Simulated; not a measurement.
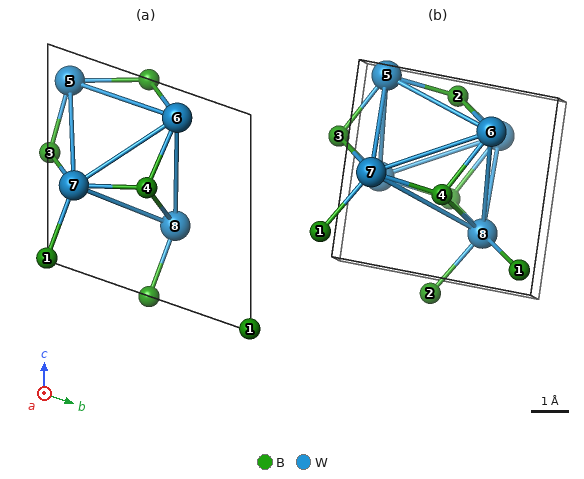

The structure of a crystal of BW (built on the zinc blende_216 type) (coarse preliminary run) before (left) and after (right) a relaxation, at one scale.

A ball-and-stick model of the cell of the calculation, seen along the a axis.

Computed with DFT r2SCAN, scalar-relativistic, plane waves, PAW.

The input:
```yaml
crystal:
  lattice:
    - [0.0964204834, 2.3996718043, 2.3547106541]
    - [4.849412986, 2.5441620737, -2.3063599567]
    - [-4.8802244074, 2.3821325283, -2.5300123449]
  atoms:
    - { symbol: B, position: [-0.0177203436, -0.0039561568, 1.0114235348] }
    - { symbol: B, position: [0.5020395556, 0.4996113164, 0.998409548] }
    - { symbol: B, position: [0.4895410786, 0.0104157484, 0.5025605311] }
    - { symbol: B, position: [-0.0057708806, 0.4881041918, 0.4962406277] }
    - { symbol: W, position: [0.5248451904, 0.1094405319, 0.8661596023] }
    - { symbol: W, position: [0.0069948241, 0.6380007976, 0.8679461815] }
    - { symbol: W, position: [0.009680934, 0.1292905946, 0.3900607791] }
    - { symbol: W, position: [0.4903896416, 0.6290929762, 0.3671991955] }
basis:
  ecutwfc: 500
kpoints:
  mp_grid: { grid: [8, 4, 4] }
hamiltonian:
  xc: r2scan
scf:
  occupations: { method: gaussian, width: 0.1 }
output:
  forces: true
  stress: true
  eigenvalues: true
relax:
  adjacent_minimum: "off"
  f_tol: 0.015
  max_steps: 120
  cell: { stress_tol: 0.15 }
```

Command:
```bash
dft run input.yaml --threads 1 --pin off --max-ram 2560MiB --backend cpu --events-out ev --progress --plain --runs-dir out
```

### What changed between the two?

The run was cut off at its time limit before the relaxation converged, so the last structure is only a point on the way. After 9 geometry steps the energy has fallen by 705 meV per atom. Largest force component: 3 eV/Å at the start, 0.88 eV/Å at the end. The pressure goes from 1.98 to −1.87 GPa. The atom that moves furthest relative to the cell is B3 (0.76 Å along [1 −2 3]). By element the largest moves are B 0.76 Å, W 0.71 Å. The drawn cell changes as follows: a 3.363 → 3.211 Å (−4.5 %), b 5.942 → 5.597 Å (−5.8 %), c 5.991 → 5.496 Å (−8.3 %), α 109.3° → 93.0°, β 92.0° → 88.5°, γ 86.7° → 95.5°; the volume changes by −13.0 %. Among the contacts that change: B3–W6 4.023 → 2.231 Å, W5–W8 4.785 → 2.993 Å, B1–W8 3.971 → 2.215 Å, W6–W7 4.717 → 3.085 Å. New bonds form: B1–W8 (3.82 → 2.25 Å), B1–W8 (3.97 → 2.22 Å), B3–W6 (3.90 → 2.34 Å), B3–W6 (4.02 → 2.23 Å). Among the angles between lasting bonds that change: W5–B3–W8 107.4° → 174.9°, W6–B1–W7 114.9° → 177.2°, W5–B2–W6 111.1° → 139.2°. The space group stays P1 (No. 1).

Time and hardware: the r2SCAN cell relaxation behind this (8 atoms in its input) was stopped at its time limit after 14 min of wall time on one thread of Arm Neoverse V2, with a peak memory of 0.74 GiB. The host was shared, so the time is rough. The program was a development build.
